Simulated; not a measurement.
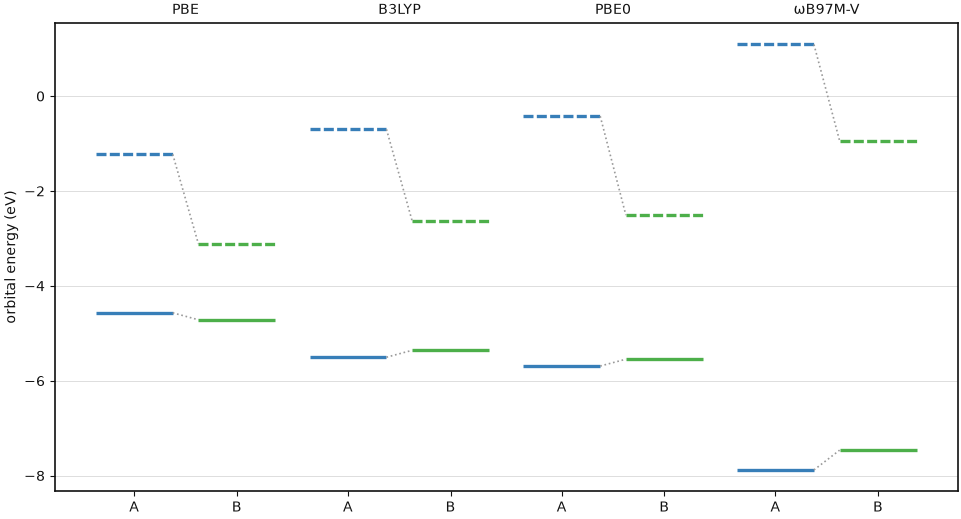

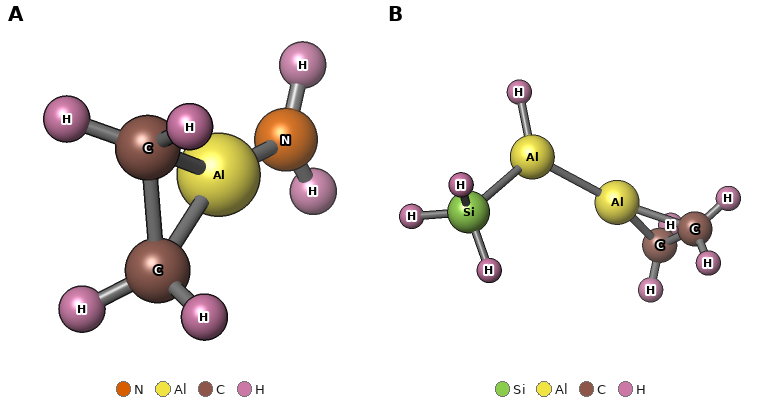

One change: A, C₂H₆AlN (SMILES [NH2][Al]1[CH2][CH2]1), becomes B, C₂H₈Al₂Si (SMILES [SiH3][AlH][Al]1[CH2][CH2]1). NH₂ on Al is replaced by AlSiH₄ (bound through Al). HOMO (solid) and LUMO (dashed) computed in def2-TZVPP at PBE0-D4/def2-TZVP geometries, both minima by their frequencies, gas phase. Empty levels above zero depend strongly on the basis.

What does the change do to HOMO and LUMO?

Answer. PBE: the HOMO falls by 0.15 eV, the LUMO falls by 1.89 eV, and the separation goes from 3.34 to 1.60 eV. B3LYP: the HOMO rises by 0.15 eV, the LUMO falls by 1.93 eV, and the separation goes from 4.80 to 2.73 eV. PBE0: the HOMO rises by 0.14 eV, the LUMO falls by 2.09 eV, and the separation goes from 5.27 to 3.04 eV. ωB97M-V: the HOMO rises by 0.42 eV, the LUMO falls by 2.03 eV, and the separation goes from 8.97 to 6.52 eV.

Do the functionals agree on the effect?

Answer. Not on every direction; the HOMO shift lies between −0.15 and 0.42 eV and the LUMO shift between −2.09 and −1.89 eV, while the separations themselves differ by up to 5.6 eV between functionals.

Note: one conformer of each flexible molecule.
